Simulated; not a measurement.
CH$_{4}$BF: several calculations on one system

**1. Relaxation**

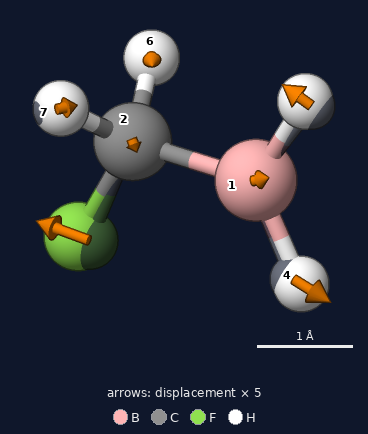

A relaxation of CH4BF. The starting structure is drawn faded, the final one solid; orange arrows show the displacements, 5 times their true length. The two geometries are superimposed by the best rigid fit.

Style: ball-and-stick. Shown at a tilt.

The run was meant to prepare an end point of a later path (torsion) calculation, from a guessed geometry; whether the relaxed structure still is that end point isn't judged here.

All numbers below come from an electronic-structure code, RKS r2SCAN-D4/6-31G*.

The input:
```yaml
crystal:
  periodic: [false, false, false]
  atoms:
    - { symbol: B, position_ang: [-0.6929, 0.0886, -0.5111] }
    - { symbol: C, position_ang: [0.5512, -0.0544, 0.3719] }
    - { symbol: F, position_ang: [0.5694, -1.3407, 0.8503] }
    - { symbol: H, position_ang: [-1.4177, -0.7546, -0.6857] }
    - { symbol: H, position_ang: [-0.9576, 1.1683, -1.0525] }
    - { symbol: H, position_ang: [0.5236, 0.6802, 1.2183] }
    - { symbol: H, position_ang: [1.4853, 0.1447, -0.237] }
basis:
  gaussian: { orbitals: "6-31G*" }
hamiltonian:
  xc: r2scan
  dispersion: d4
relax:
  f_tol: 0.015
  max_steps: 40
```

Command:
```bash
dft run input.yaml --threads 1 --pin off --max-ram 2048MiB --backend cpu --events-out ev --progress --plain --runs-dir out
```

> What happened in the run?

The atom that moves furthest after the best rigid fit is F3 (0.13 Å). Largest moves by element: F 0.13 Å, H 0.10 Å, B 0.04 Å, C 0.03 Å. Some distances before and after: B1–H4 1.126 → 1.195 Å, B1–H5 1.236 → 1.199 Å, C2–H7 1.133 → 1.106 Å, C2–F3 1.373 → 1.396 Å. Among the angles between lasting bonds that change: B1–C2–F3 107.4° → 115.3°, H4–B1–H5 116.6° → 120.5°, H6–C2–H7 108.1° → 104.5°. Over 6 geometry steps the energy falls by 0.197 eV. The largest force component goes from 2.9 to 0.0027 eV/Å. The run took 8 s on 1 thread of Intel(R) Xeon(R) 6975P-C (Granite Rapids), with other jobs on the host, peak memory 0.13 GiB.

**2. Relaxation**

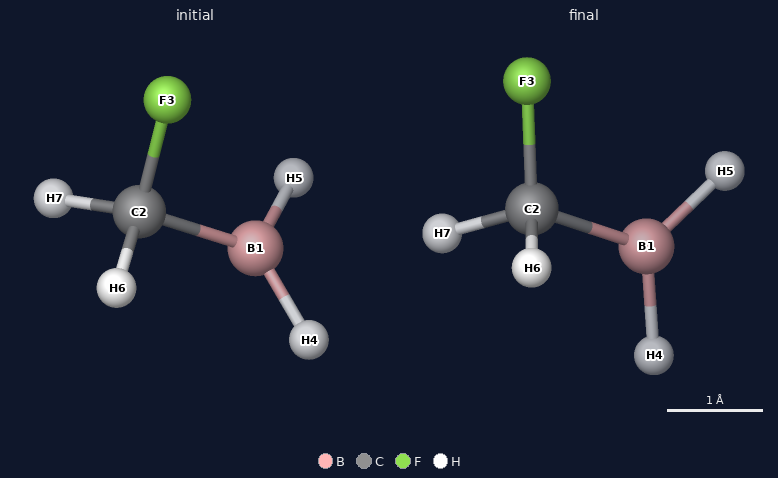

The structure of CH$_{4}$BF before (left) and after (right) a relaxation, at one scale.

A ball-and-stick model, seen from a free direction.

The run was meant to prepare an end point of a later path (torsion) calculation, from a guessed geometry; whether the relaxed structure still is that end point isn't judged here.

All numbers below come from an electronic-structure code, RKS r2SCAN-D4/6-31G*. Set-up: no spin polarisation; force threshold 0.015 eV/Å; at most 40 steps.

Q: Summarise the run.

A: H4 moves most after the best rigid fit: 0.73 Å. By element the largest moves are H 0.73 Å, F 0.45 Å, B 0.06 Å, C 0.05 Å. Among the contacts that change: B1–H4 1.126 → 1.199 Å, B1–H5 1.236 → 1.195 Å, C2–H7 1.133 → 1.106 Å, C2–F3 1.373 → 1.396 Å. Bond angles that change, for instance: B1–C2–F3 107.4° → 115.4°, C2–B1–H4 122.8° → 117.3°, H4–B1–H5 116.6° → 120.5°. Among other motions, groups turn about B1–C2 by about 60°. The energy falls by 43.2 kJ/mol in 8 geometry steps. The largest force component goes from 2.5 to 0.0087 eV/Å. Cost: 10 s on 1 thread of Intel(R) Xeon(R) 6975P-C (Granite Rapids), on a shared host, peak memory 0.14 GiB.

**3. Path**

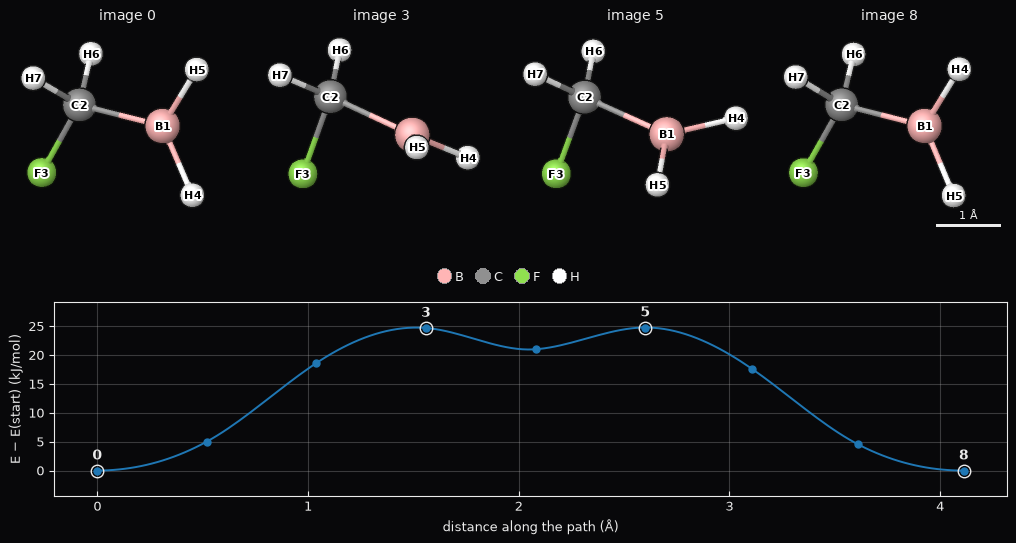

A nudged-elastic-band calculation for CH₄BF. Images are numbered from 0 (start) to 8 (end). The picture is a ball-and-stick view, seen at a tilt.

Computed with RKS r2SCAN-D4/6-31G* in the program. Set-up: 7 movable images; climbing image; force threshold 0.03 eV/Å; iteration limit 60; starting path by image-dependent pair potential.

Q: Read off the barrier and say what moves.

A: The path has more than one stage, and so few images may leave a stage unresolved. No bond forms or breaks between the ends. Among the angles between lasting bonds that change up to the highest image: B1–C2–F3 115.3° → 97.0°, B1–C2–H6 109.6° → 117.3°. The barrier is about 24.8 kJ/mol in both directions, with image 5 at the top; the ends have the same energy. The profile has 2 maxima (images 3, 5) with a dip at image 4 (+21.0 kJ/mol), so the process runs in steps. The band converged in 9 iterations. The largest component of the band force went from 1.8 to 0.007 eV/Å. The climbing image converged on the top of the path. Its vibrational analysis gives one imaginary mode (251i cm⁻¹), as a transition state must have.

The run took 57 s on 1 thread of Intel(R) Xeon(R) 6975P-C (Granite Rapids) (shared host), peak memory 0.12 GiB.
